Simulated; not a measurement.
CH3Cl2Si···SiH4···Cl

```xyz
13

Si   -0.8684    0.1838   -0.1439
Si    0.7499   -1.4573    1.1500
Cl   -1.8851   -1.2719   -1.1415
Cl   -1.9030    0.8209    1.4897
C    -0.4554    1.5883   -1.2626
H     0.8056   -0.1270    0.1280
Cl    2.5541    0.0921   -0.0189
H     1.3626   -2.5302    0.3502
H     1.3760   -0.9796    2.3930
H    -0.6275   -1.9206    1.5131
H     0.1408    1.2260   -2.1021
H     0.1275    2.3343   -0.7197
H    -1.3772    2.0413   -1.6353
```

A transition-state structure; geometry: PBE0-D4/def2-TZVP.

Level of theory: RKS PBE0-D4/def2-TZVPP.

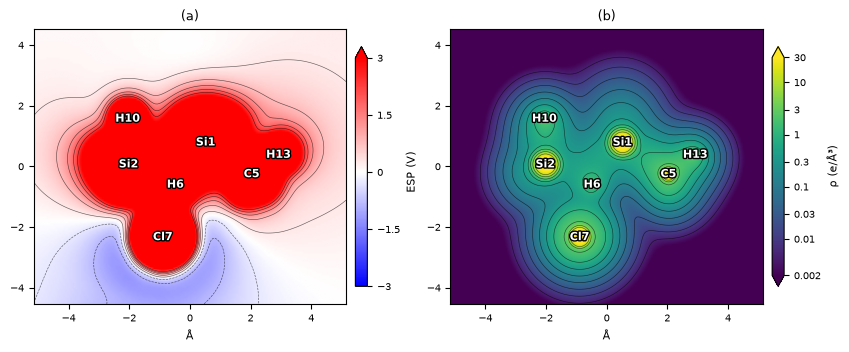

Figure 1. (a) molecular electrostatic potential; (b) electron density on the plane of atoms H6, Si2 and H10.

Question: Describe what can be read from this map.

Answer:
- Atoms in the plane: Si, C, H and Cl.
- Si1···H6 (1.72 Å): the density falls to about 0.56 e/Å³ on the way.
- C–Si (1.84 Å): the density is about 1 e/Å³ at the midpoint.
- C–H (1.09 Å): the density is about 2 e/Å³ at the midpoint.
- Si–H (1.50 Å): ρ is about 0.8 e/Å³ halfway.
- Outside the dense part of the complex the potential is most negative (−1.2 V) near Cl7.

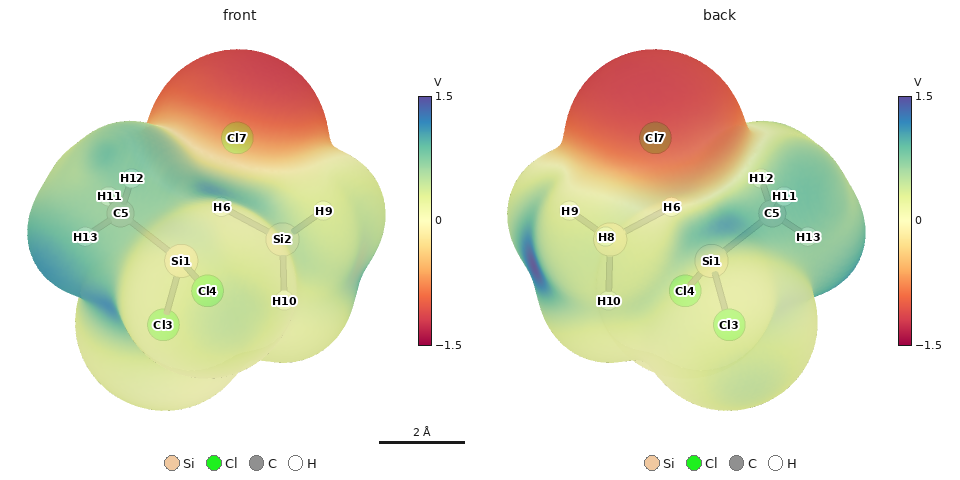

Figure 2. The electrostatic potential painted on the density surface at 0.001 e/bohr³, seen from the front and from behind; red is negative and blue positive.

Question: Which sites attract a positive test charge, and which a negative one?

Answer: A positive charge is drawn to the negative regions and a negative charge to the positive ones. The most negative region (about −1.2 V, or −28 kcal/mol for a unit charge) lies over Cl7, the most positive (about +1.3 V, or +30 kcal/mol for a unit charge) over Si2.

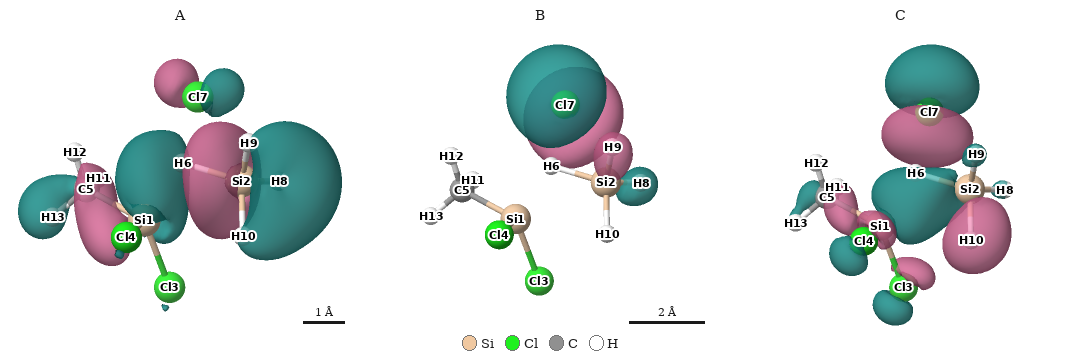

Figure 3. Three frontier orbitals at ±0.08 Å⁻³ᐟ² (teal and pink are the two phases), in no order.

Question: Order the three orbitals by energy and name them.

Answer: B is the HOMO−1 (−7.87 eV). Its weight (Hirshfeld) is mainly on Cl7 (about 90 %); largely a lone pair of Cl7. C is the HOMO (−7.39 eV). By Hirshfeld shares it lies mainly on Cl7 (about 55 %), Si1 (about 10 %), Si2 (about 10 %) and H10 (about 5 %). A is the LUMO (−1.46 eV). Its weight (Hirshfeld) is mainly on Si2 (about 45 %), Si1 (about 20 %), H6 (about 5 %) and C5 (about 5 %).

Question: What is the HOMO–LUMO gap?

Answer: 5.93 eV between the orbital energies.

Run time: the PBE0-D4/def2-TZVPP run behind this (13 atoms in its input) took 3 s of wall time on one NVIDIA H100 GPU, with 4 threads of AMD EPYC 7R13. Launch command: `dft run in.yaml --threads 4 --pin off --events-out ev --progress --plain --max-ram 46080MiB --backend cuda --devices 0, --max-vram 37GiB`. The host and GPU were shared, and the program was a development build.
